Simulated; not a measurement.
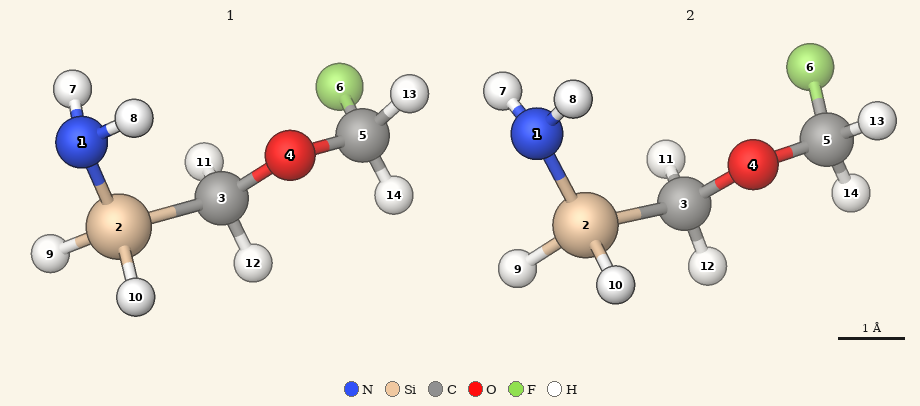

Two geometries of C2H8FNOSi, drawn at one scale. One is the start of a relaxation, the other its converged end. The picture is a ball-and-stick view, seen at a tilt.

Theory: RKS BLYP/def2-SVP. Set-up: no spin polarisation; force threshold 0.015 eV/Å; at most 40 steps.

### Which of the two is the end point?

Structure 2 is the relaxed one. The run was meant to prepare an end point of a later path (inversion) calculation, from a guessed geometry; whether the relaxed structure still is that end point isn't judged here. Over 10 accepted moves (12 points after the start) the energy falls by 0.783 eV. The largest force component goes from 3.9 to 0.0099 eV/Å. The line search rejected the trial steps at points 5, 10 of the run, counted from 0. The largest moves after the best rigid fit, 0.46 Å, are those of H7 and H13. Largest moves by element: H 0.46 Å, F 0.43 Å, C 0.15 Å, O 0.15 Å, N 0.15 Å, Si 0.13 Å. Some distances before and after: N1–Si2 1.651 → 1.748 Å, Si2–H9 1.438 → 1.502 Å, C5–F6 1.343 → 1.402 Å, C3–H11 1.058 → 1.114 Å. Bond angles that change, for instance: Si2–N1–H8 107.4° → 117.8°, Si2–C3–O4 118.3° → 108.2°, H7–N1–H8 100.2° → 109.5°. The run took 35 s on 2 threads of AMD EPYC 7R13 Processor (Zen 3), on a shared host, peak memory 0.21 GiB.
